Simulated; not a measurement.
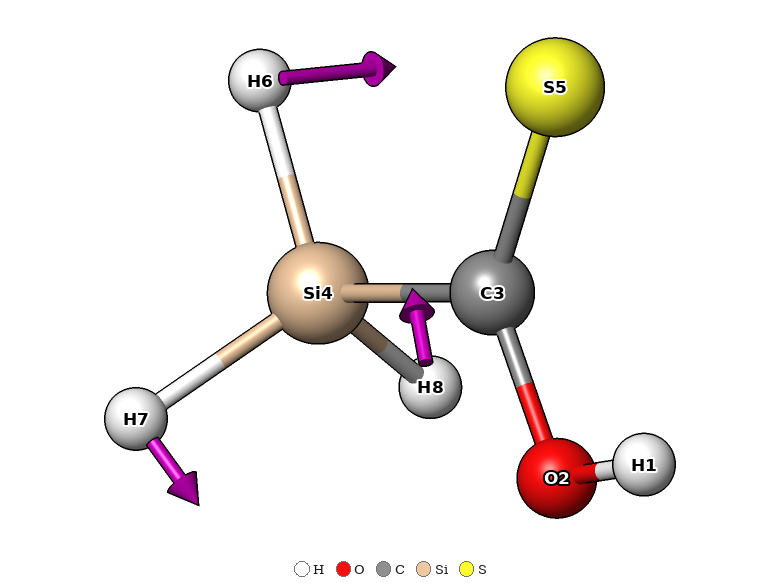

The arrows show one normal mode. Harmonic vibrations computed with RKS PBE0-D4/def2-TZVP at a stationary point of the same level.

### Describe the motion.

Mostly H–Si–H bending.

### At what wavenumber does it lie?

938 cm⁻¹; it is mode 11 of 18 counted from the lowest.

The PBE0-D4/def2-TZVP vibrational analysis behind this (8 atoms in its input) took 2.6 min of wall time on 4 threads of Intel Xeon at 2.5 GHz. The host was shared, and the program was a development build.
